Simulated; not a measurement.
# Geometry relaxation of HfC5 (part 1 of 2)

System: HfC5 (12 atoms in the cell).
Method: DFT PBE, scalar-relativistic, plane waves, PAW.

The structure was made by a generator, so it may or may not be a known phase. The run did not end well. Figures and captions count atoms from 1; the log counts them from 0 in places.

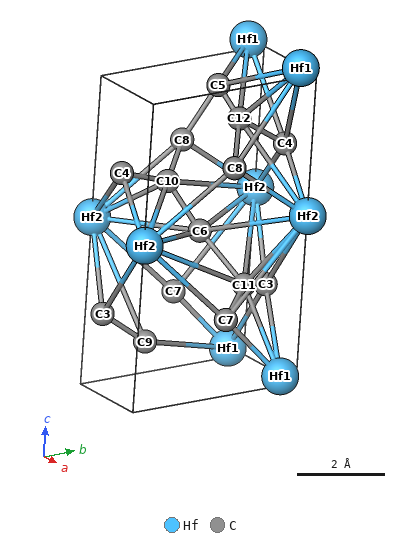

**Figure 1.** The structure as given in the input (ball-and-stick view of the cell of the calculation, seen slightly off an axis; atoms are numbered from 1 in the order of the input).

### Outcome

```json
{"quantity": "outcome", "value": "stopped at the time limit"}
{"quantity": "space group (tolerance 0.01 Å)", "value": "P1 (1)"}
{"quantity": "final cell", "value": "a = 3.907 Å, b = 3.980 Å, c = 7.656 Å, α = 79.13°, β = 82.04°, γ = 77.88°"}
{"quantity": "hardware", "value": "1 thread of AMD EPYC (Zen 3), 176 GiB of memory available, shared host"}
{"quantity": "wall time", "value": "5.6 min"}
{"quantity": "peak memory", "value": "0.65 GiB"}
```

### What went wrong

The run was cut off by its time limit, so the output is incomplete.

### Input
```yaml
crystal:
  lattice:
    - [-2.4034835507, 1.4594073127, 2.5468347442]
    - [0.0398430521, -2.9083237226, 2.579177992]
    - [4.8945917556, 2.8773911556, 5.2004465169]
  atoms:
    - { symbol: Hf, position: [-0.0099229425, -0.0972185982, 0.0297881835] }
    - { symbol: Hf, position: [0.9784590518, 0.0110741102, 0.5381981197] }
    - { symbol: C, position: [0.4402104544, -0.0402955818, 0.2722249904] }
    - { symbol: C, position: [0.5043986477, -0.0004582062, 0.7309997699] }
    - { symbol: C, position: [0.5246294864, 0.5550653521, -0.0351177737] }
    - { symbol: C, position: [0.474151608, 0.5171786711, 0.4914929025] }
    - { symbol: C, position: [-0.0424582445, 0.5531376704, 0.2432744934] }
    - { symbol: C, position: [1.0362713587, 0.5177515965, 0.7464180152] }
    - { symbol: C, position: [0.384722021, 0.2535786158, 0.1489901378] }
    - { symbol: C, position: [0.3536436037, 0.3374244989, 0.6586109728] }
    - { symbol: C, position: [0.7094928541, 0.7346703905, 0.3171576895] }
    - { symbol: C, position: [0.6464021011, 0.6580914809, 0.8579624989] }
basis:
  ecutwfc: 420
kpoints:
  mp_grid: { grid: [6, 6, 4] }
hamiltonian:
  xc: pbe
scf:
  occupations: { method: gaussian, width: 0.2 }
  lower_state_search: "off"
output:
  forces: true
  stress: true
  eigenvalues: true
relax:
  adjacent_minimum: "off"
  f_tol: 0.025
  max_steps: 60
  cell: { stress_tol: 0.25 }
```

Run as:
```bash
dft run input.yaml --threads 1 --pin off --max-ram 2560MiB --backend cpu --events-out ev --progress --plain --runs-dir out
```

### Log
```
Engine: dft, x86_64-unknown-linux-gnu
Pseudopotentials: kind: paw
Pseudopotential: Hf, paw, valence charge 26, recommended cutoff 420 eV (normal), Hf.paw
Pseudopotential: C, paw, valence charge 4, recommended cutoff 420 eV (normal), C.paw
Functional definition: PBE
  parameter kappa = 0.804
  parameter beta = 0.06672455060314922
  exchange = pbe_x(kappa = kappa, mu = beta*pi^2/3)
  correlation = pbe_c(beta = beta)
Crystal: 12 atoms, lattice volume = 108.856 Å³
Basis set: ecut = 420 eV, 2151 PW (Γ), exchange–correlation on 54×54×108 points (8 copies of the dense FFT grid, shifted against one another)
Bands: 58, of which v1, the nominal top of the filled ones, is band 46 counted from 1 (45 counted from 0)
Symmetry: 1 space group operations
Space group: P1 (ITA 1), of the structure as read, at distance tolerance 4.8e-5 Å
k-points: 76 of 144 (time reversal used)
Non-local potential: Hf, projectors of the file, l = 0: 3, l = 1: 2, l = 2: 2, l = 3: 3
Non-local potential: C, projectors of the file, l = 0: 2, l = 1: 2, l = 2: 1
PAW form: soft (Blöchl's): semilocal exchange-correlation on the pseudo side does not see the compensation charge
PAW one-centre angular grid: Hf, 590 points (default); XC on 64 Gauss nodes
PAW one-centre angular grid: C, 110 points (default); XC on 64 Gauss nodes
Initial density: superposition of atomic densities (neutral atoms: chi_scale 0, normalization atom), corrected by the library's trained network
Initial wavefunctions: pseudopotential atomic-orbital guess
Functional: x = pbe(κ = 0.804, μ = 0.2195149727645171), c = pbe(β = 0.06672455060314922)
SCF iter   1: F=—  HF=-33922.270971 eV  |F-HF|=—  |Δ(HF+E_count)|=         —  Δρ=1.97e-2  dr2=6.69e-1  ethr=1.77e-3  ⟨swp⟩=5.7  Hψ=17082  notcnv=0
preconditioner: auto → Kerker (q_TF=auto, 2.653 Å⁻¹)  [metal: Δε(μ)=0.005 eV  Ē_g=15.524 eV  σ=0.200 eV  W_gap=0.02  n_scr=38 (ndim 8)  ℏωp=33.4 eV  f_vac=0.000  D(μ)=3.18/eV (n_scr^D=24)]
SCF iter   2: F=—  HF=-33922.205457 eV  |F-HF|=—  |Δ(HF+E_count)|=   6.55e-2  Δρ=9.78e-3  dr2=1.53e-1  ethr=7.27e-4  ⟨swp⟩=1.0  Hψ=5092  notcnv=0
SCF iter   3: F=—  HF=-33922.190127 eV  |F-HF|=—  |Δ(HF+E_count)|=   1.53e-2  Δρ=2.58e-3  dr2=1.85e-2  ethr=1.66e-4  ⟨swp⟩=2.6  Hψ=6659  notcnv=0
SCF iter   4: F=—  HF=-33922.188566 eV  |F-HF|=—  |Δ(HF+E_count)|=   1.56e-3  Δρ=1.17e-3  dr2=2.21e-3  ethr=2.01e-5  ⟨swp⟩=2.2  Hψ=7089  notcnv=0
SCF iter   5: F=—  HF=-33922.188085 eV  |F-HF|=—  |Δ(HF+E_count)|=   4.82e-4  Δρ=6.27e-4  dr2=7.93e-4  ethr=2.40e-6  ⟨swp⟩=2.0  Hψ=7546  notcnv=0
SCF iter   6: F=—  HF=-33922.187916 eV  |F-HF|=—  |Δ(HF+E_count)|=   1.69e-4  Δρ=2.22e-4  dr2=1.14e-4  ethr=8.62e-7  ⟨swp⟩=2.5  Hψ=7708  notcnv=0
SCF iter   7: F=—  HF=-33922.187913 eV  |F-HF|=—  |Δ(HF+E_count)|=   2.71e-6  Δρ=8.50e-5  dr2=1.07e-5  ethr=1.24e-7  ⟨swp⟩=3.0  Hψ=7798  notcnv=0
SCF iter   8: F=—  HF=-33922.187924 eV  |F-HF|=—  |Δ(HF+E_count)|=   1.15e-5  Δρ=3.78e-5  dr2=1.92e-6  ethr=1.17e-8  ⟨swp⟩=2.0  Hψ=7839  notcnv=0
SCF iter   9: F=—  HF=-33922.187924 eV  |F-HF|=—  |Δ(HF+E_count)|=   9.52e-7  Δρ=1.47e-5  dr2=3.23e-7  ethr=2.09e-9  ⟨swp⟩=2.0  Hψ=7576  notcnv=0
SCF iter  10: F=-33922.187923 eV  HF=-33922.187923 eV  |F-HF|=2.77e-9  |Δ(HF+E_count)|=   9.28e-8  Δρ=7.33e-6  dr2=6.95e-8  ethr=1.09e-10  ⟨swp⟩=10.2  Hψ=18748  notcnv=0
SCF 1 converged in 10 iterations: F = -33922.187923 eV  dr2 = 6.95e-8
  greatest PAW one-centre occupation: 0.998 electrons in one spin orbital (limit 2), on the Hf atom at site 0 (counted from 0), in its partial waves of l = 3
relax step   1: F+E_penalty+E_count = -33922.18792344 eV  Δ(F+E_penalty+E_count) = +0.000e0 eV  max|allowed force component| = 7.455e1 eV/Å  Δτ_max = 0.0000 Å  P = +55.035 GPa  Ω = 108.856 Å³  (10 SCF iters, dr2 threshold 1.00e-7 eV, accepted)
Crystal: 12 atoms, lattice volume = 111.274 Å³
Basis set: ecut = 420 eV, 2199 PW (Γ), exchange–correlation on 54×54×108 points (8 copies of the dense FFT grid, shifted against one another)
Initial density: handed on by an earlier stage of this run
Initial wavefunctions: those handed on with the density
SCF iter   1: F=—  HF=-33938.361505 eV  |F-HF|=—  |Δ(HF+E_count)|=         —  Δρ=7.51e-2  dr2=5.56e0  ethr=3.10e-3  ⟨swp⟩=7.5  Hψ=18053  notcnv=0
preconditioner: auto → Kerker (q_TF=auto, 2.643 Å⁻¹)  [metal: Δε(μ)=0.017 eV  Ē_g=15.401 eV  σ=0.200 eV  W_gap=0.05  n_scr=38 (ndim 8)  ℏωp=33.0 eV  f_vac=0.000  D(μ)=3.42/eV (n_scr^D=24)]
SCF iter   2: F=—  HF=-33937.052907 eV  |F-HF|=—  |Δ(HF+E_count)|=    1.31e0  Δρ=3.76e-2  dr2=1.20e0  ethr=3.10e-3  ⟨swp⟩=2.0  Hψ=8444  notcnv=0  defer=272
SCF iter   3: F=—  HF=-33936.620019 eV  |F-HF|=—  |Δ(HF+E_count)|=   4.33e-1  Δρ=5.08e-3  dr2=2.33e-2  ethr=1.31e-3  ⟨swp⟩=2.0  Hψ=7527  notcnv=0  defer=272
SCF iter   4: F=—  HF=-33936.610799 eV  |F-HF|=—  |Δ(HF+E_count)|=   9.22e-3  Δρ=2.19e-3  dr2=5.84e-3  ethr=2.54e-5  ⟨swp⟩=2.0  Hψ=7635  notcnv=0  defer=272
SCF iter   5: F=—  HF=-33936.606121 eV  |F-HF|=—  |Δ(HF+E_count)|=   4.68e-3  Δρ=9.05e-4  dr2=9.40e-4  ethr=6.35e-6  ⟨swp⟩=2.0  Hψ=7632  notcnv=0  defer=272
SCF iter   6: F=—  HF=-33936.606133 eV  |F-HF|=—  |Δ(HF+E_count)|=   1.20e-5  Δρ=3.17e-4  dr2=1.72e-4  ethr=1.02e-6  ⟨swp⟩=2.6  Hψ=6677  notcnv=0  defer=280
SCF iter   7: F=—  HF=-33936.606133 eV  |F-HF|=—  |Δ(HF+E_count)|=   6.14e-7  Δρ=9.92e-5  dr2=2.83e-5  ethr=1.87e-7  ⟨swp⟩=2.0  Hψ=7631  notcnv=0  defer=280
SCF iter   8: F=—  HF=-33936.606131 eV  |F-HF|=—  |Δ(HF+E_count)|=   1.56e-6  Δρ=3.85e-5  dr2=2.83e-6  ethr=3.08e-8  ⟨swp⟩=2.0  Hψ=6063  notcnv=0  defer=280
SCF iter   9: F=-33936.606129 eV  HF=-33936.606131 eV  |F-HF|=1.50e-6  |Δ(HF+E_count)|=   4.63e-7  Δρ=2.06e-5  dr2=9.12e-7  ethr=1.30e-9  ⟨swp⟩=11.0  Hψ=20820  notcnv=0
SCF 2 converged in 9 iterations: F = -33936.606129 eV  dr2 = 9.12e-7
  greatest PAW one-centre occupation: 0.998 electrons in one spin orbital (limit 2), on the Hf atom at site 1 (counted from 0), in its partial waves of l = 3
relax step   2: F+E_penalty+E_count = -33936.60612912 eV  Δ(F+E_penalty+E_count) = -1.442e1 eV  max|allowed force component| = 8.016e0 eV/Å  Δτ_max = 0.1948 Å  P = +8.974 GPa  Ω = 111.274 Å³  energy of the carried Pulay correction = -8.021e-3 eV  (9 SCF iters, dr2 threshold 1.20e-6 eV, accepted)
Crystal: 12 atoms, lattice volume = 115.812 Å³
Basis set: ecut = 420 eV, 2275 PW (Γ), exchange–correlation on 54×54×108 points (8 copies of the dense FFT grid, shifted against one another)
iter 1 solved again at ethr=1.35e-3 eV; its pass at ethr=3.10e-3 eV (dr2=1.24e0 eV) is discarded
SCF iter   1: F=—  HF=-33939.023076 eV  |F-HF|=—  |Δ(HF+E_count)|=         —  Δρ=3.53e-2  dr2=1.24e0  ethr=1.35e-3  ⟨swp⟩=1.0  Hψ=23389  notcnv=0
preconditioner: auto → Kerker (q_TF=auto, 2.626 Å⁻¹)  [metal: Δε(μ)=0.023 eV  Ē_g=15.330 eV  σ=0.200 eV  W_gap=0.07  n_scr=36 (ndim 8)  ℏωp=32.4 eV  f_vac=0.000  D(μ)=2.59/eV (n_scr^D=16)]
SCF iter   2: F=—  HF=-33938.796988 eV  |F-HF|=—  |Δ(HF+E_count)|=   2.26e-1  Δρ=1.83e-2  dr2=3.17e-1  ethr=1.35e-3  ⟨swp⟩=2.1  Hψ=6060  notcnv=0
SCF iter   3: F=—  HF=-33938.723582 eV  |F-HF|=—  |Δ(HF+E_count)|=   7.34e-2  Δρ=3.86e-3  dr2=2.12e-2  ethr=3.45e-4  ⟨swp⟩=2.0  Hψ=6898  notcnv=0
SCF iter   4: F=—  HF=-33938.715857 eV  |F-HF|=—  |Δ(HF+E_count)|=   7.73e-3  Δρ=1.67e-3  dr2=3.99e-3  ethr=2.30e-5  ⟨swp⟩=2.0  Hψ=7843  notcnv=0
SCF iter   5: F=—  HF=-33938.714045 eV  |F-HF|=—  |Δ(HF+E_count)|=   1.81e-3  Δρ=9.72e-4  dr2=9.37e-4  ethr=4.34e-6  ⟨swp⟩=2.0  Hψ=7854  notcnv=0
SCF iter   6: F=—  HF=-33938.714077 eV  |F-HF|=—  |Δ(HF+E_count)|=   3.19e-5  Δρ=2.46e-4  dr2=1.16e-4  ethr=1.02e-6  ⟨swp⟩=2.0  Hψ=6936  notcnv=0
SCF iter   7: F=—  HF=-33938.714074 eV  |F-HF|=—  |Δ(HF+E_count)|=   2.22e-6  Δρ=9.20e-5  dr2=1.02e-5  ethr=1.26e-7  ⟨swp⟩=2.0  Hψ=7569  notcnv=0
SCF iter   8: F=—  HF=-33938.714067 eV  |F-HF|=—  |Δ(HF+E_count)|=   6.91e-6  Δρ=6.21e-5  dr2=6.09e-6  ethr=1.11e-8  ⟨swp⟩=2.0  Hψ=7917  notcnv=0
SCF iter   9: F=-33938.714067 eV  HF=-33938.714068 eV  |F-HF|=2.91e-7  |Δ(HF+E_count)|=   3.06e-7  Δρ=1.89e-5  dr2=6.98e-7  ethr=1.30e-9  ⟨swp⟩=5.1  Hψ=20460  notcnv=0
SCF 3 converged in 9 iterations: F = -33938.714067 eV  dr2 = 6.98e-7
relax step   3: F+E_penalty+E_count = -33938.71406740 eV  Δ(F+E_penalty+E_count) = -2.108e0 eV  max|allowed force component| = 4.786e0 eV/Å  Δτ_max = 0.2000 Å  P = -3.747 GPa  Ω = 115.812 Å³  energy of the carried Pulay correction = -2.261e-2 eV  (9 SCF iters, dr2 threshold 1.20e-6 eV, accepted)
Crystal: 12 atoms, lattice volume = 113.695 Å³
Basis set: ecut = 420 eV, 2247 PW (Γ), exchange–correlation on 54×54×108 points (8 copies of the dense FFT grid, shifted against one another)
iter 1 solved again at ethr=1.95e-3 eV; its pass at ethr=3.10e-3 eV (dr2=1.79e0 eV) is discarded
SCF iter   1: F=—  HF=-33940.346822 eV  |F-HF|=—  |Δ(HF+E_count)|=         —  Δρ=3.65e-2  dr2=1.79e0  ethr=1.95e-3  ⟨swp⟩=1.0  Hψ=24081  notcnv=0
preconditioner: auto → Kerker (q_TF=auto, 2.634 Å⁻¹)  [metal: Δε(μ)=0.002 eV  Ē_g=15.467 eV  σ=0.200 eV  W_gap=0.01  n_scr=36 (ndim 8)  ℏωp=32.7 eV  f_vac=0.000  D(μ)=2.77/eV (n_scr^D=20)]
SCF iter   2: F=—  HF=-33940.067156 eV  |F-HF|=—  |Δ(HF+E_count)|=   2.80e-1  Δρ=1.76e-2  dr2=3.58e-1  ethr=1.94e-3  ⟨swp⟩=2.1  Hψ=6190  notcnv=0
SCF iter   3: F=—  HF=-33939.989716 eV  |F-HF|=—  |Δ(HF+E_count)|=   7.74e-2  Δρ=4.65e-3  dr2=4.16e-2  ethr=3.89e-4  ⟨swp⟩=2.1  Hψ=7548  notcnv=0  defer=3
SCF iter   4: F=—  HF=-33939.982328 eV  |F-HF|=—  |Δ(HF+E_count)|=   7.39e-3  Δρ=1.95e-3  dr2=9.02e-3  ethr=4.53e-5  ⟨swp⟩=2.2  Hψ=8511  notcnv=0  defer=3
SCF iter   5: F=—  HF=-33939.978716 eV  |F-HF|=—  |Δ(HF+E_count)|=   3.61e-3  Δρ=1.19e-3  dr2=2.85e-3  ethr=9.80e-6  ⟨swp⟩=2.0  Hψ=7772  notcnv=0  defer=3
SCF iter   6: F=—  HF=-33939.978385 eV  |F-HF|=—  |Δ(HF+E_count)|=   3.32e-4  Δρ=3.27e-4  dr2=3.98e-4  ethr=3.10e-6  ⟨swp⟩=2.6  Hψ=6549  notcnv=0  defer=3
SCF iter   7: F=—  HF=-33939.978353 eV  |F-HF|=—  |Δ(HF+E_count)|=   3.12e-5  Δρ=1.34e-4  dr2=4.01e-5  ethr=4.32e-7  ⟨swp⟩=2.5  Hψ=7929  notcnv=0  defer=3
SCF iter   8: F=—  HF=-33939.978355 eV  |F-HF|=—  |Δ(HF+E_count)|=   1.35e-6  Δρ=6.65e-5  dr2=9.10e-6  ethr=4.36e-8  ⟨swp⟩=2.0  Hψ=7742  notcnv=0  defer=3
SCF iter   9: F=—  HF=-33939.978349 eV  |F-HF|=—  |Δ(HF+E_count)|=   5.55e-6  Δρ=3.55e-5  dr2=2.08e-6  ethr=9.89e-9  ⟨swp⟩=3.0  Hψ=8270  notcnv=0  defer=3
SCF iter  10: F=-33939.978349 eV  HF=-33939.978349 eV  |F-HF|=2.13e-8  |Δ(HF+E_count)|=   2.50e-8  Δρ=1.26e-5  dr2=2.66e-7  ethr=1.30e-9  ⟨swp⟩=9.1  Hψ=22399  notcnv=0
SCF 4 converged in 10 iterations: F = -33939.978349 eV  dr2 = 2.66e-7
relax step   4: F+E_penalty+E_count = -33939.97834917 eV  Δ(F+E_penalty+E_count) = -1.264e0 eV  max|allowed force component| = 1.817e0 eV/Å  Δτ_max = 0.1956 Å  P = -4.378 GPa  Ω = 113.695 Å³  energy of the carried Pulay correction = -1.588e-2 eV  (10 SCF iters, dr2 threshold 1.20e-6 eV, accepted)
Crystal: 12 atoms, lattice volume = 112.748 Å³
Basis set: ecut = 420 eV, 2217 PW (Γ), exchange–correlation on 54×54×108 points (8 copies of the dense FFT grid, shifted against one another)
iter 1 solved again at ethr=2.28e-3 eV; its pass at ethr=3.10e-3 eV (dr2=2.10e0 eV) is discarded
SCF iter   1: F=—  HF=-33941.065252 eV  |F-HF|=—  |Δ(HF+E_count)|=         —  Δρ=3.56e-2  dr2=2.11e0  ethr=2.28e-3  ⟨swp⟩=1.0  Hψ=23658  notcnv=0
preconditioner: auto → Kerker (q_TF=auto, 2.637 Å⁻¹)  [metal: Δε(μ)=0.024 eV  Ē_g=15.574 eV  σ=0.200 eV  W_gap=0.07  n_scr=36 (ndim 8)  ℏωp=32.8 eV  f_vac=0.000  D(μ)=2.54/eV (n_scr^D=16)]
SCF iter   2: F=—  HF=-33940.812121 eV  |F-HF|=—  |Δ(HF+E_count)|=   2.53e-1  Δρ=1.83e-2  dr2=5.93e-1  ethr=2.28e-3  ⟨swp⟩=2.0  Hψ=5251  notcnv=0
SCF iter   3: F=—  HF=-33940.704702 eV  |F-HF|=—  |Δ(HF+E_count)|=   1.07e-1  Δρ=4.35e-3  dr2=7.51e-2  ethr=6.44e-4  ⟨swp⟩=2.2  Hψ=8840  notcnv=0  defer=21
```

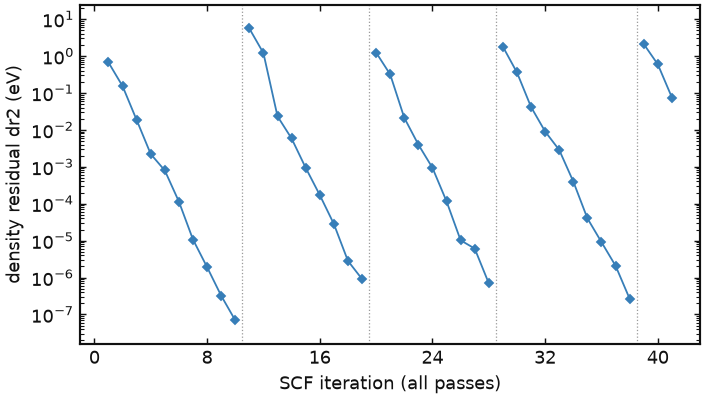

**Figure 2.** Convergence of the self-consistent field: density residual dr2 against the SCF iteration. Dotted lines part the SCF passes that the log prints in full.
